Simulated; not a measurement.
# Al₀.₈₆₁B₀.₁₃₉N: bonds in an alloy

A wurtzite-type alloy, Al₀.₈₆₁B₀.₁₃₉N, in a cell of 72 atoms. Computed with PBE (a plane-wave cutoff of 420 eV and 2 × 2 × 2 k-points). The mixed sites were filled at random, and cell and atoms were relaxed.

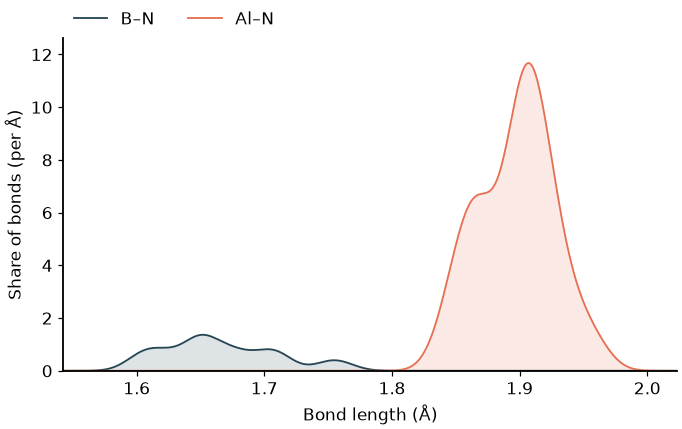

B–N bonds average 1.666 Å and Al–N bonds 1.897 Å. That is a difference of 0.23 Å between atoms that share one kind of site, so the atoms round them have to move. The mean over all bonds is 1.865 Å, though only 19 % of them come within 0.01 Å of it. The curves are smoothed by 0.013 Å.

Measured cost: 3.5 min on 4 threads of Arm Neoverse V1, shared host (cell relaxation, PBE, Al31B5N36, 72 atoms, k-mesh 2×2×2, cutoff 420 eV).
